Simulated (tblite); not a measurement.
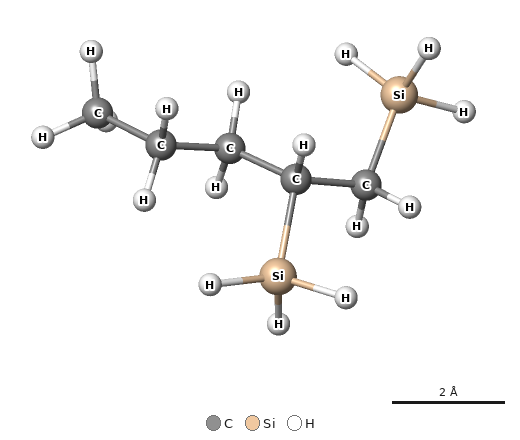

C₅H₁₆Si₂, before the relaxation. Style: ball-and-stick. Shown at a tilt.

The calculation used tblite 0.8.0, GFN2-xTB geometry optimisation, gas phase.

```xyz
23

C     2.9032    0.7206    0.6737
C     1.8075    0.4833   -0.3658
C     0.5272    0.1440    0.3588
C    -0.6215   -0.1052   -0.5905
Si   -0.2602   -1.5542   -1.7115
C    -1.9221   -0.4749    0.0917
Si   -2.5613    0.8292    1.2366
H     3.9024    0.3902    0.3194
H     2.6912    0.2202    1.6268
H     3.0178    1.8134    0.9110
H     1.7441    1.4034   -0.9663
H     2.1298   -0.3312   -1.0239
H     0.7284   -0.8106    0.9205
H     0.3444    0.9519    1.0928
H    -0.7217    0.7879   -1.2327
H    -1.4424   -1.6377   -2.6077
H    -0.3263   -2.7716   -0.8783
H     1.0016   -1.4325   -2.4457
H    -2.6709   -0.6098   -0.7030
H    -1.8029   -1.4634    0.6230
H    -3.7712    0.2578    1.8952
H    -1.6544    1.2194    2.3091
H    -3.0476    1.9969    0.4772
```

> What does the optimiser find from here?

H23 moves most after the best rigid fit: 0.71 Å. Largest moves by element: H 0.71 Å, Si 0.13 Å, C 0.10 Å. Some distances before and after: C6–Si7 1.849 → 1.905 Å, C4–Si5 1.867 → 1.912 Å, C1–H10 1.124 → 1.088 Å, C3–H13 1.126 → 1.094 Å. Among the angles between lasting bonds that change: Si5–C4–C6 104.3° → 109.9°, C4–C3–H14 114.3° → 108.8°, C6–C4–H15 112.4° → 107.6°. Among other motions, groups turn about C1–C2 by about 35°, C6–Si7 by about 25°. Over 128 geometry steps the energy falls by 10.9 kcal/mol.

Step by step:

```tsv
step	E − E(0), kcal/mol
0	0.00
1	-3.28
2	-4.66
3	-5.33
4	-6.01
5	-6.41
6	-6.79
7	-7.09
8	-7.37
9	-7.60
10	-7.76
16	-8.31
22	-8.73
29	-9.71
35	-10.17
41	-10.44
47	-10.51
53	-10.55
60	-10.61
66	-10.67
72	-10.73
78	-10.75
85	-10.77
91	-10.79
97	-10.81
103	-10.82
109	-10.83
116	-10.84
122	-10.85
128	-10.85
```

The structure at the end:

```xyz
23

C     2.9057    0.7825    0.7108
C     1.8287    0.4221   -0.3063
C     0.5104    0.0620    0.3713
C    -0.6349   -0.2001   -0.6065
Si   -0.2730   -1.6369   -1.8144
C    -1.9363   -0.4755    0.1580
Si   -2.5565    0.9588    1.2472
H     3.8421    1.0210    0.2110
H     3.0810   -0.0495    1.3901
H     2.6031    1.6459    1.2999
H     1.6678    1.2676   -0.9793
H     2.1727   -0.4214   -0.9087
H     0.6585   -0.8219    0.9979
H     0.2272    0.8862    1.0341
H    -0.7828    0.7135   -1.1952
H    -1.5235   -2.0190   -2.4759
H     0.2444   -2.7841   -1.0641
H     0.6898   -1.2383   -2.8430
H    -2.7239   -0.7126   -0.5617
H    -1.8082   -1.3715    0.7708
H    -3.9797    0.7551    1.5252
H    -1.8417    1.0225    2.5246
H    -2.3756    2.2208    0.5248
```

After the run, drawn alike:

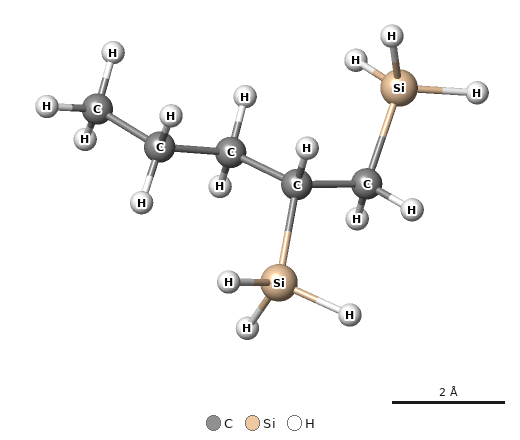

The GFN2-xTB geometry optimisation behind this (23 atoms in its input) took 3.6 s of wall time on one thread of Intel Xeon at 2.5 GHz, with a peak memory of 0.18 GiB. The host was shared, so the time is rough.
